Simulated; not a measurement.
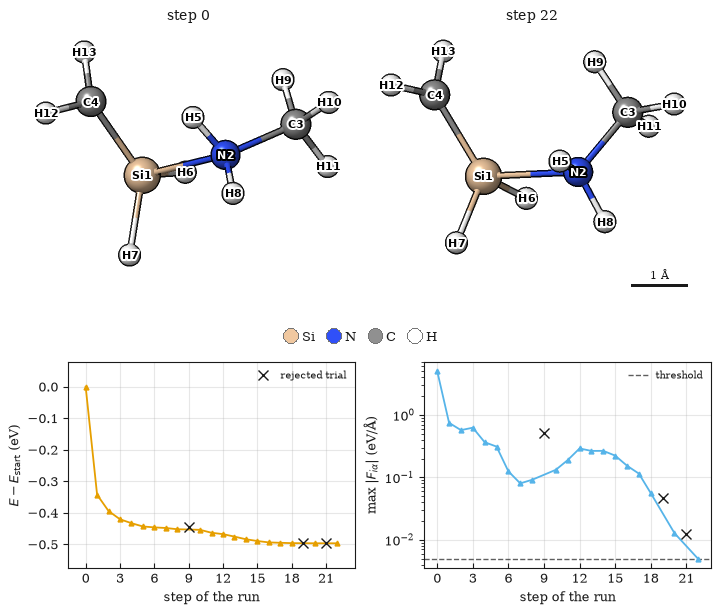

First and last geometry of a relaxation of C2H9NSi (started from a transition state, displaced along its imaginary mode), with the history of the run. Style: ball-and-stick. Shown at a tilt.

All numbers below come from an electronic-structure code, RKS PBE0-D4/def2-TZVP. Set-up: force threshold 0.005 eV/Å; at most 200 steps.

Q: What do the curves and the structures tell?

A: It converged. Over 19 accepted moves (22 points after the start) the energy falls by 0.496 eV. The largest force component goes from 5 to 0.0049 eV/Å. The line search rejected the trial steps at points 9, 19, 21 of the run, counted from 0. The largest move after the best rigid fit is that of H5, 1.13 Å. Largest moves by element: H 1.13 Å, C 0.43 Å, N 0.36 Å, Si 0.17 Å. Near-neighbour distances that change, for instance: N2–H5 0.941 → 1.017 Å, Si1–N2 1.990 → 2.043 Å, Si1–C4 1.735 → 1.714 Å, Si1–H6 1.497 → 1.493 Å. Bond angles that change, for instance: Si1–N2–H5 81.8° → 104.2°, N2–Si1–C4 92.0° → 112.6°, Si1–N2–C3 120.7° → 111.6°. Among other motions, groups turn about Si1–N2 by about 60°. Cost: 58 s on 4 threads of Arm Neoverse V2 (shared host).
